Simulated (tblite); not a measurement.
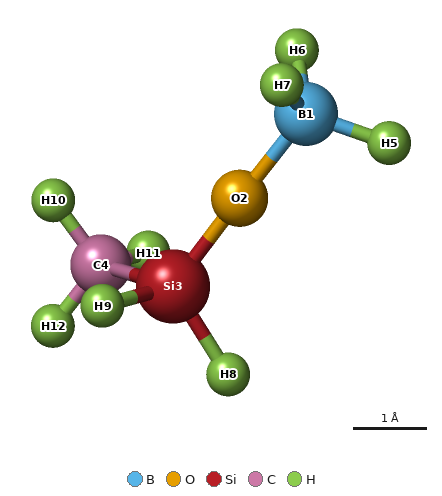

Figure 1. The structure as given in the input (ball-and-stick view, seen at a tilt; atoms are numbered from 1 in the order of the input). Bond lengths as drawn: B–H 1.21 Å, B–O 1.52 Å, C–H 1.10 Å, C–Si 1.92 Å, H–Si 1.44 Å and O–Si 1.56 Å.

## Frequency calculation, with input and output: CH$_{8}$BOSi (charge −1)

CH$_{8}$BOSi, charge −1, computed with IPEA1-xTB, R-SCC (tblite 0.8.0).

The geometry was optimised with IPEA1-xTB.

The input (job.py)
```python
import json
import numpy as np
from tblite.interface import Calculator
from ase.data import atomic_masses

symbols = ["B", "O", "Si", "C", "H", "H", "H", "H", "H", "H", "H", "H"]
numbers = np.array([5, 8, 14, 6, 1, 1, 1, 1, 1, 1, 1, 1])
positions = np.array([
    [0.203118, 2.245517, 0.348393],
    [-0.232421, 0.846154, -0.062848],
    [-0.719962, -0.563528, -0.507980],
    [0.456360, -1.960275, 0.094181],
    [-0.663147, 2.730909, 1.034742],
    [1.233269, 2.151176, 0.970979],
    [0.370476, 2.904189, -0.649231],
    [-2.023606, -0.870218, 0.013994],
    [-0.796130, -0.678091, -1.938740],
    [1.481765, -1.845105, -0.285914],
    [0.551547, -1.992499, 1.189217],
    [0.138742, -2.968219, -0.206793],
]) / 0.5291772  # angstrom to bohr

xtb = Calculator("IPEA1-xTB", numbers, positions, charge=-1, uhf=0)
xtb.set("verbosity", 0)
xtb.set("accuracy", 0.1)
wfn = xtb.singlepoint()
h = 0.005  # bohr
n = positions.size
H, D = np.zeros((n, n)), np.zeros((n, 3))
for a in range(n):
    g, d = [], []
    for sign in (1, -1):
        x = positions.ravel().copy()
        x[a] += sign * h
        xtb.update(x.reshape(-1, 3))
        y = xtb.singlepoint()
        g.append(y.get('gradient').ravel())
        d.append(y.get('dipole'))
    H[a], D[a] = (g[0] - g[1]) / (2 * h), (d[0] - d[1]) / (2 * h)
mass = np.repeat(atomic_masses[numbers], 3)
H = (H + H.T) / 2 / np.sqrt(np.outer(mass, mass))
# project out translations and rotations
com = positions - atomic_masses[numbers] @ positions / atomic_masses[numbers].sum()
T = [np.tile(v, len(numbers)) for v in np.eye(3)] + [np.cross(com, v).ravel() for v in np.eye(3)]
U, sv, _ = np.linalg.svd((np.array(T) * np.sqrt(mass)).T)
Q = U[:, (sv > 1e-3 * sv.max()).sum():]
w, V = np.linalg.eigh(Q.T @ H @ Q)
freq = np.sign(w) * np.sqrt(np.abs(w)) * 5140.487
inten = (((Q @ V).T / np.sqrt(mass)) @ D) ** 2
inten = inten.sum(axis=1) * 974.88
print(f"E = {wfn.get('energy'):.8f} Eh, max gradient {np.abs(wfn.get('gradient')).max():.2e} Eh/bohr")
print("mode   frequency/cm^-1   IR/(km/mol)")
for i, (v, s) in enumerate(zip(freq, inten), 1):
    print(f"{i:4d} {v:14.2f} {s:14.3f}")
zpe = freq[freq > 0].sum() / 2 / 219474.63
print(f"imaginary modes: {(freq < -10).sum()}, zero-point energy {zpe:.6f} Eh = {zpe * 2625.4996:.4f} kJ/mol")
out = {k: np.asarray(wfn.get(k)).tolist() for k in ("energy", "gradient", "charges", "dipole", "orbital-energies", "orbital-occupations")}
out.update(symbols=symbols, positions=(positions * 0.529177210903).tolist(), frequencies=freq.tolist(), intensities=inten.tolist(), zpe=zpe)
json.dump(out, open("results.json", "w"))
```

Run as:
```bash
python job.py
```

Log
```
E = -15.61469162 Eh, max gradient 2.69e-05 Eh/bohr
mode   frequency/cm^-1   IR/(km/mol)
   1          62.92          0.001
   2         141.55         10.400
   3         152.02          1.252
   4         207.63          2.689
   5         269.87          2.851
   6         508.69         38.504
   7         681.78          7.799
   8         711.35        125.933
   9         742.60        163.690
  10         758.39         11.769
  11         850.67        133.028
  12         908.35        390.362
  13         963.77        327.953
  14        1117.98         13.179
  15        1119.59         12.910
  16        1298.53        433.271
  17        1422.04        101.928
  18        1459.56         27.996
  19        1460.00         27.953
  20        1533.16         10.543
  21        1634.47          0.210
  22        1635.41          0.593
  23        2521.36        338.212
  24        2562.98        143.562
  25        2996.04        115.903
  26        3007.08        234.670
  27        3008.68        236.853
  28        3415.50         89.597
  29        3419.93         99.771
  30        3437.88         47.440
imaginary modes: 0, zero-point energy 0.100262 Eh = 263.2369 kJ/mol
```

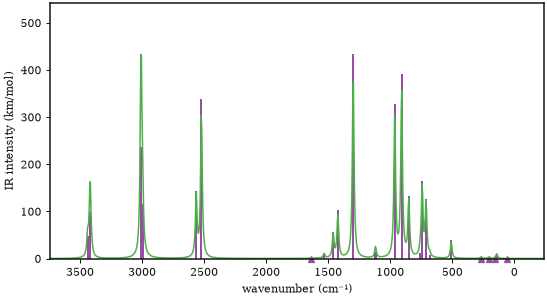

Figure 2. Harmonic infrared spectrum, unscaled: sticks (degenerate modes added up, dark ones marked on the axis) with a Lorentzian envelope of 16 cm⁻¹ full width, scaled to the tallest stick. 30 modes from 63 to 3438 cm⁻¹, none imaginary. The strongest line is at 1299 cm⁻¹ (433 km/mol).

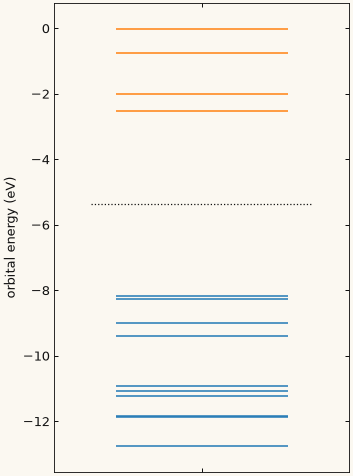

Figure 3. Orbital energies near the frontier; the dotted line parts filled from empty levels, and levels within 0.02 eV of each other stand side by side. Highest filled −8.18 eV, lowest empty −2.53 eV, 5.65 eV apart.

Key numbers

- outcome: converged
- total energy: −15.614692 hartree
- basis functions: 40
- largest force: 0.001 eV/Å
- HOMO: −8.18 eV
- LUMO: −2.53 eV
- zero-point energy: 0.100262 hartree
- wavenumbers, lowest and highest: 63 and 3438 cm⁻¹
- hardware: 1 thread of Intel Xeon @ 2.50GHz (Skylake/Cascade Lake), 189 GiB of memory available, shared host
- wall time: 1.9 s
- peak memory: 0.067 GiB

Notes

Settings chosen away from the usual ones: displacement.
